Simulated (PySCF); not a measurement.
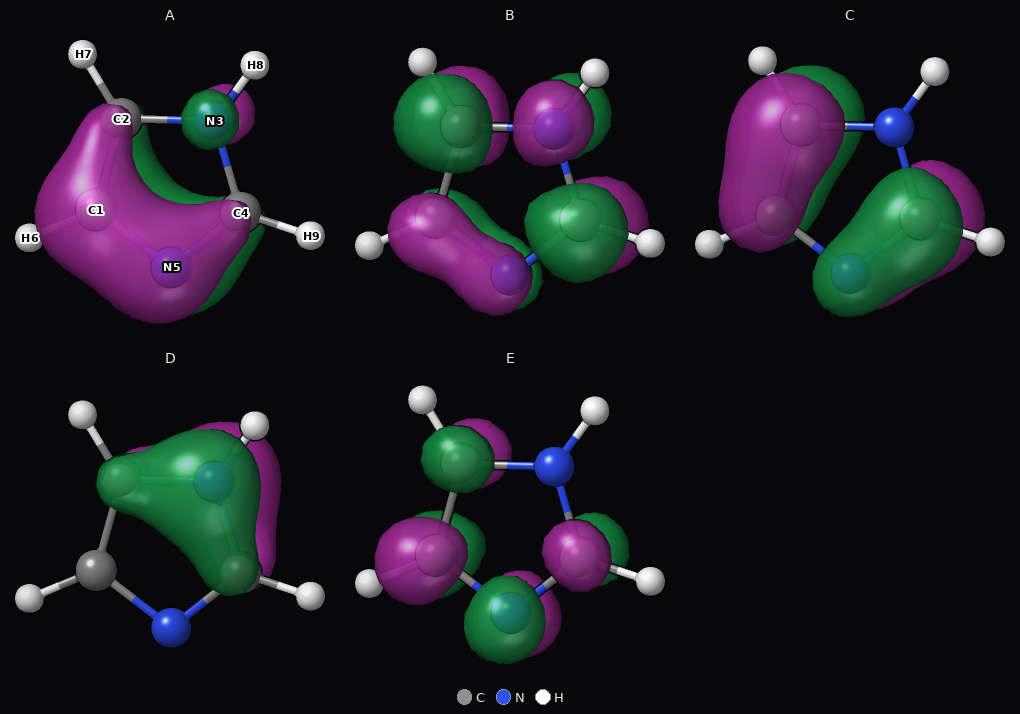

Figure 1: C3H4N2, SMILES `c1c[nH]cn1`. Natural orbitals of the π active space, CASSCF(6,5), singlet state, in random order.

Method: def2-SVPD basis; geometry: GFN2-xTB; program: PySCF. No frequency check shows the geometry to be a minimum.

Cartesian coordinates (Å):

```
C1       1.1591    0.1208    0.0000
C2       0.4567   -1.0488    0.0000
N3      -0.8611   -0.6866    0.0000
C4      -0.8913    0.6681    0.0000
N5       0.3058    1.1781    0.0000
H6       2.2197    0.2702    0.0000
H7       0.7699   -2.0723    0.0000
H8      -1.6491   -1.3130    0.0000
H9      -1.8008    1.2347    0.0000
```

Question: Which orbitals are strongly, which singly and which weakly occupied?

Answer: Strongly: D (1.99), A (1.95), C (1.93). Weakly: B (0.07), E (0.06). Broadly, orbitals with more nodes between bonded atoms hold fewer electrons.

Question: How multiconfigurational is the state?

Answer: The leading determinant weighs 0.93; the effective number of unpaired electrons, Σ n²(2−n)², is 0.06; the most occupied of the weakly occupied orbitals holds 0.07 e, as in an ordinary closed-shell π system. The active space lowers the energy by 1.43 eV against Hartree–Fock.

Question: Where does the lowest triplet lie relative to the singlet, at this geometry and within this active space?

Answer: 5.11 eV above it by strongly contracted NEVPT2 (+4.60 eV by CASSCF); a small basis tends to put such gaps a few tenths of an eV too high. This is a vertical energy for π states alone; a state that uses lone pairs or σ orbitals may lie lower.

Timing: the PySCF run behind this (9 atoms in its input) took 42 s of wall time on one thread of Intel Xeon Platinum 8259CL (Skylake/Cascade Lake). The host was shared with other jobs.
